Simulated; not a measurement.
# Single-point calculation of SrBi

The run: single-point calculation of SrBi (2 atoms in the cell). Method and program: DFT, PBE, plane waves, PAW.

The structure was made by swapping elements on the sites of another compound; it need not be a known phase. The run did not end well.

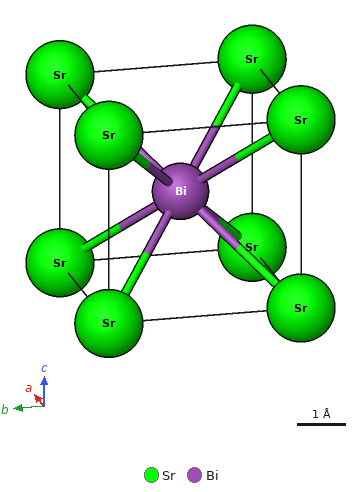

The input geometry (ball-and-stick view of the cell of the calculation, seen at an oblique angle).

Input:
```yaml
crystal:
  lattice:
    - [4.1574795673, 0.0, 0.0]
    - [0.0, 4.1574795673, 0.0]
    - [0.0, 0.0, 4.1574795673]
  atoms:
    - { symbol: Sr, position: [0.0, 0.0, 0.0] }
    - { symbol: Bi, position: [0.5, 0.5, 0.5] }
basis:
  ecutwfc: "800 eV"
kpoints:
  mp_grid: { grid: [14, 14, 14] }
hamiltonian:
  xc: pbe
scf:
  occupations: { method: gaussian, width: 0.1 }
  algorithm: direct_min
output:
  forces: true
  eigenvalues: true
  stress: true
```

Hardware: 1 thread of AMD EPYC (Zen 3), 192 GiB of memory available, shared host.

Run as:
```bash
dft run input.yaml --threads 1 --pin off --max-ram 2560MiB --backend cpu --events-out ev --progress --plain --runs-dir out
```

The program's output:
```
Engine: dft, x86_64-unknown-linux-gnu
Pseudopotentials: kind: paw
Pseudopotential: Sr, paw, valence charge 10, recommended cutoff 420 eV (normal), Sr.paw
Pseudopotential: Bi, paw, valence charge 15, recommended cutoff 420 eV (normal), Bi.paw
Functional definition: PBE
  parameter kappa = 0.804
  parameter beta = 0.06672455060314922
  exchange = pbe_x(kappa = kappa, mu = beta*pi^2/3)
  correlation = pbe_c(beta = beta)
Crystal: 2 atoms, lattice volume = 71.861 Å³
Basis set: ecut = 800 eV, 3743 PW (Γ), exchange–correlation on 80×80×80 points (8 copies of the dense FFT grid, shifted against one another)
Bands: 17, of which v1, the nominal top of the filled ones, is band 13 counted from 1 (12 counted from 0)
Symmetry: 48 space group operations
Space group: Pm-3m (ITA 221), of the structure as read, at distance tolerance 4.2e-5 Å
k-points: 120 of 2744
Non-local potential: Sr, projectors of the file, l = 0: 3, l = 1: 2, l = 2: 2
Non-local potential: Bi, projectors of the file, l = 0: 2, l = 1: 2, l = 2: 2, l = 3: 2
PAW form: soft (Blöchl's): semilocal exchange-correlation on the pseudo side does not see the compensation charge
PAW one-centre angular grid: Sr, 110 points (default); XC on 64 Gauss nodes
PAW one-centre angular grid: Bi, 590 points (default); XC on 64 Gauss nodes
Initial density: superposition of atomic densities (neutral atoms: chi_scale 0, normalization atom), corrected by the library's trained network
Initial wavefunctions: pseudopotential atomic-orbital guess
Functional: x = pbe(κ = 0.804, μ = 0.2195149727645171), c = pbe(β = 0.06672455060314922)
SCF iter   1: F=—  HF=-15942.243275 eV  |F-HF|=—  |Δ(HF+E_count)|=         —  Δρ=1.26e-3  dr2=1.35e-3  ethr=1.77e-3  ⟨swp⟩=13.9  Hψ=11284  notcnv=3
preconditioner: auto → Kerker (q_TF=auto, 2.288 Å⁻¹)  [metal: Δε(μ)=0.021 eV  Ē_g=7.104 eV  σ=0.100 eV  W_gap=0.12  n_scr=18 (ndim 8)  ℏωp=11.6 eV  f_vac=0.000  D(μ)=2.33/eV (n_scr^D=18)]
SCF iter   2: F=—  HF=-15942.245332 eV  |F-HF|=—  |Δ(HF+E_count)|=   2.06e-3  Δρ=7.31e-4  dr2=5.79e-4  ethr=5.40e-6  ⟨swp⟩=5.2  Hψ=7126  notcnv=0  defer=22
iter 3 solved again at ethr=1.15e-7 eV; its pass at ethr=2.31e-6 eV (dr2=2.86e-5 eV) is discarded
SCF iter   3: F=—  HF=-15942.245096 eV  |F-HF|=—  |Δ(HF+E_count)|=   2.36e-4  Δρ=2.13e-4  dr2=3.10e-5  ethr=1.15e-7  ⟨swp⟩=3.9  Hψ=8894  notcnv=0  defer=6
SCF iter   4: F=—  HF=-15942.245082 eV  |F-HF|=—  |Δ(HF+E_count)|=   1.45e-5  Δρ=1.92e-5  dr2=1.83e-7  ethr=1.15e-7  ⟨swp⟩=2.0  Hψ=3573  notcnv=0  defer=4
```

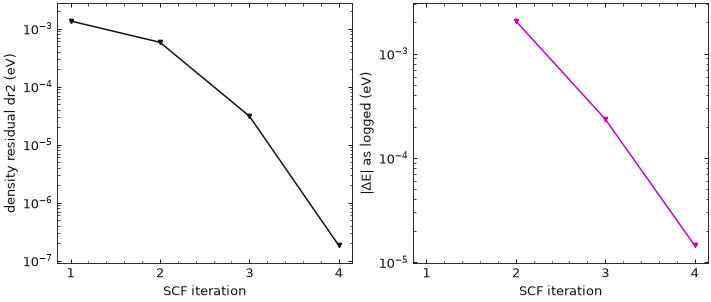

Convergence of the self-consistent field: density residual dr2 and size of the energy change against the SCF iteration. The run ended after 4 iterations.

```
Error: SIGTERM received: cancelled by the caller after 4 completed SCF iterations
```

What the run reported:

| quantity | value |
| --- | --- |
| outcome | stopped at the time limit |
| space group (tolerance 0.01 Å) | Pm-3m (221) |
| wall time | 61 s |
| peak memory | 0.93 GiB |

Settings chosen away from the usual ones: basis.ecutwfc set to 800 eV (from 420); scf.algorithm set to direct_min. The run was cut off by its time limit, so the output is incomplete.
